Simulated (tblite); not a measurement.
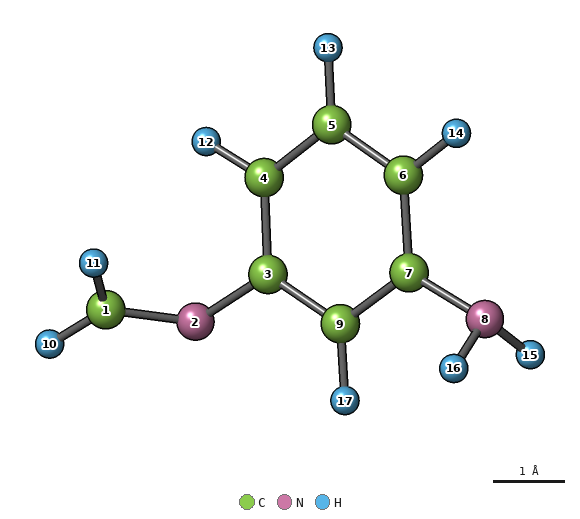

This is the input geometry for a relaxation of C$_{7}$H$_{8}$N$_{2}$ (charge +1, multiplicity 2). A ball-and-stick model, seen at a tilt.

Method: GFN2-xTB geometry optimisation, gas phase (tblite 0.8.0).

```xyz
17

C     3.0700    0.4135   -0.6094
N     1.9088    0.4111   -1.2495
C     0.7239    0.0241   -0.5646
C     0.7007   -1.2397   -0.0315
C    -0.4097   -1.7176    0.6562
C    -1.4901   -0.8587    0.7425
C    -1.4942    0.4166    0.2077
N    -2.6468    1.2415    0.3615
C    -0.3696    0.8716   -0.4604
H     3.9782    0.6992   -1.0944
H     3.0286    0.1165    0.4487
H     1.5788   -1.8743   -0.1332
H    -0.4207   -2.7197    1.0870
H    -2.3623   -1.2400    1.2797
H    -3.1168    1.4562   -0.5498
H    -2.3113    2.1352    0.7800
H    -0.3744    1.8768   -0.8804
```

> Predict the outcome.

The largest move after the best rigid fit is that of H16, 1.49 Å. By element the largest moves are H 1.49 Å, N 0.43 Å, C 0.31 Å. Some distances before and after: N2–C3 1.422 → 1.330 Å, C1–N2 1.326 → 1.237 Å, C7–N8 1.426 → 1.343 Å, C3–C4 1.372 → 1.429 Å. Among the angles between lasting bonds that change: C1–N2–C3 119.8° → 146.3°, C7–N8–H16 106.2° → 121.0°, H15–N8–H16 108.5° → 118.2°. Among other motions, torsion angles change about N2–C3 by about 35°. Over 85 geometry steps the energy falls by 34.7 kcal/mol. Cost: 2.1 s on 1 thread of AMD EPYC, on a shared host.

The structure at the end:

```xyz
17

C     3.1399    0.6515   -0.7887
N     2.0148    0.1558   -0.9215
C     0.8483   -0.1124   -0.3427
C     0.6368   -1.4355    0.1552
C    -0.5928   -1.7786    0.6768
C    -1.6294   -0.8632    0.6874
C    -1.4422    0.4530    0.1728
N    -2.4632    1.3243    0.2089
C    -0.1975    0.8079   -0.3451
H     3.8212    0.6462   -1.6328
H     3.5011    1.0967    0.1402
H     1.4471   -2.1460    0.1158
H    -0.7510   -2.7726    1.0643
H    -2.5984   -1.1419    1.0731
H    -2.3583    2.2575   -0.1541
H    -3.3462    1.0713    0.6213
H    -0.0371    1.7982   -0.7408
```

The end point in the same view:

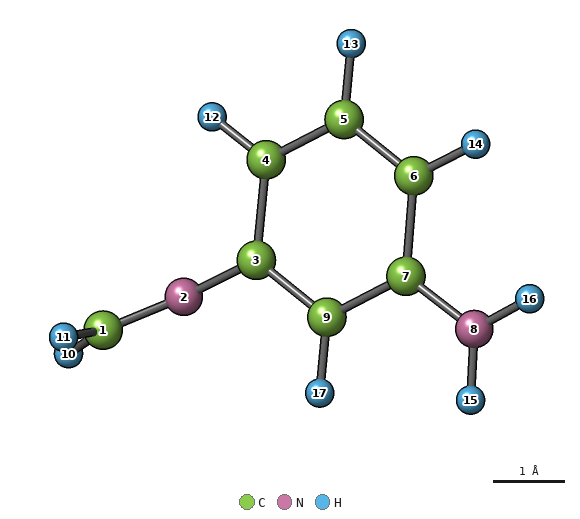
